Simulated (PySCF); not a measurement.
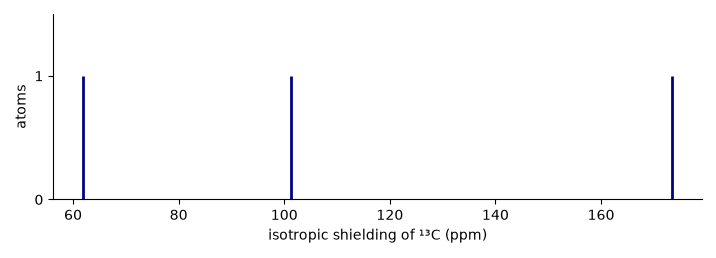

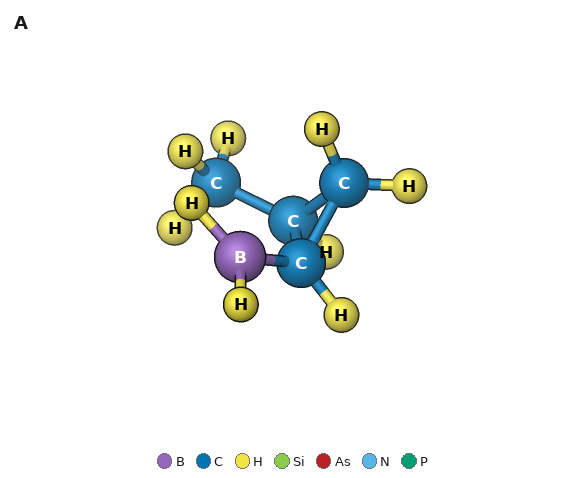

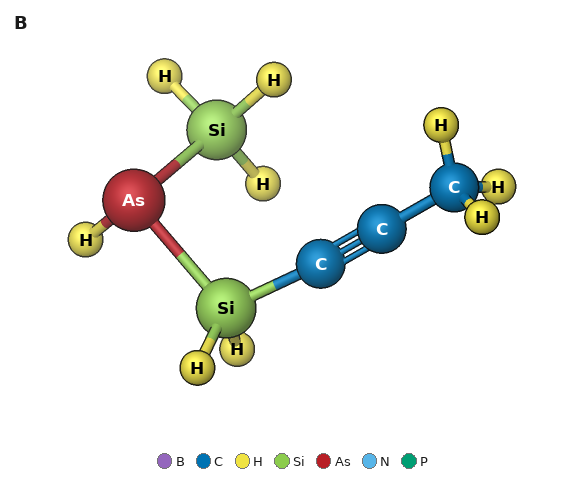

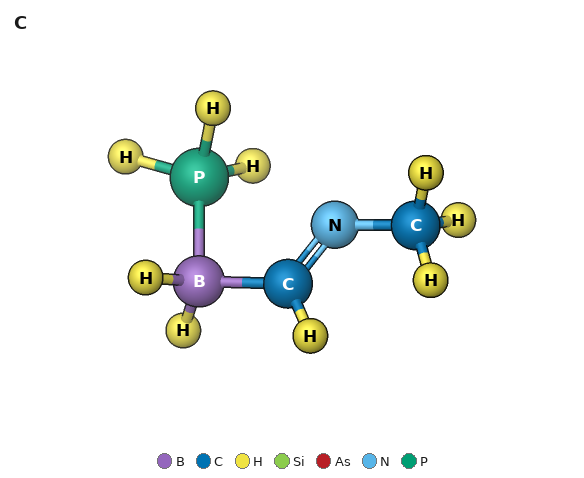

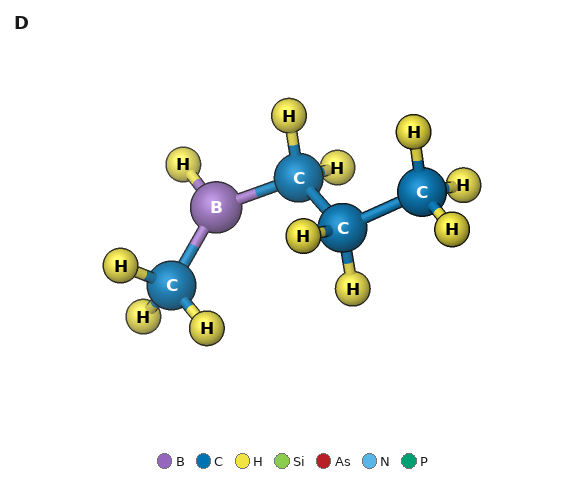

The sticks are computed shieldings of one of the molecules, for one fixed geometry (PBE0-D3(BJ)/def2-SVP) with near-equal lines merged to their mean. Low shielding means a high chemical shift. Method: GIAO B3LYP/pcSseg-1 NMR shielding, non-relativistic, gas phase (PySCF 2.14.0).

### Match the spectrum to a structure.

B, `CC#C[SiH2][AsH][SiH3]`. Its 3 C atoms give lines at 61.8, 101.3, 173.5 ppm.

Run times: 4 timed runs behind this (B3LYP/pcSseg-1 NMR shielding; inputs of 14 to 16 atoms) needed 9.4 to 27 s of wall time each, on one thread (processor not recorded).
